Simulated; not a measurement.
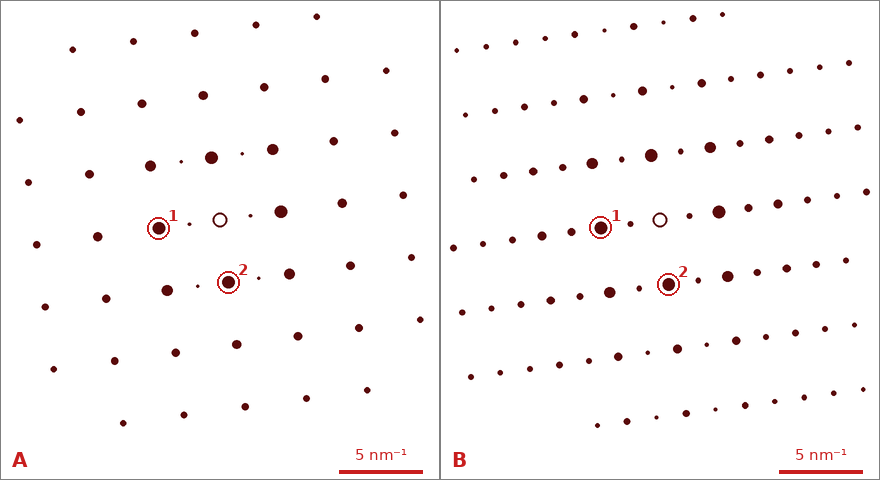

Kinematic electron diffraction patterns (300 kV, B = 0.5 Å², same scale) along [1-10] of the run's own cell, for the start and the end of one relaxation of HPb2 with DFT PBE, scalar-relativistic, plane waves, PAW. k mesh 10×10×4. The start is a generated model structure, and the relaxation ends in the nearest stationary point of its symmetry, not necessarily the ground state. Spot 1 is 0 0 -4 and spot 2 is 1 1 0 in both.

Start structure:

```
H Pb
1.0
     3.71089    0.00000    0.00000
     0.00000    3.71089    0.00000
     0.00000    0.00000   10.70141
H Pb
2 4
Cartesian
  0.0000 0.0000 0.0000
  1.8554 1.8554 5.3507
  0.0000 1.8554 1.3377
  0.0000 1.8554 6.6884
  1.8554 0.0000 4.0130
  1.8554 0.0000 9.3637
```

Q: Which pattern belongs to the start structure, and which to the relaxed one?

A: A is the start: its cell gives d(1) = 2.675 Å, d(2) = 2.624 Å and an angle of 90.0°. B is the relaxed structure, with d(1) = 2.768 Å (+3.5 %), d(2) = 2.534 Å (-3.4 %) and 90.0°.

Q: Name reflections whose intensity changes strongly on relaxation.

A: 0 0 6, 0 0 10, 1 1 -10 come into sight; 0 0 12 goes from 9.4 to 3.6 % of the strongest spot.

Q: What did the relaxation do to the structure and the energy?

A: The volume changed by -3.5 % to 23.70 Å³ an atom; with the mean shift removed, the atoms moved by up to 0.14 Å relative to the cell; the space group stayed P4_2/nmc (No. 137); the free energy fell by 24 meV an atom. Relaxed cell: a = 3.583 Å, b = 3.583 Å, c = 11.074 Å, α = 90.00°, β = 90.00°, γ = 90.00°.

The PBE cell relaxation behind this (6 atoms in its input) needed 3.1 min of wall time on one thread of Arm Neoverse V2, with a peak memory of 0.52 GiB. Launch command: `dft run input.yaml --threads 1 --pin off --max-ram 2560MiB --backend cpu --events-out ev --progress --plain --runs-dir out`. The host was shared, and the program was a development build.
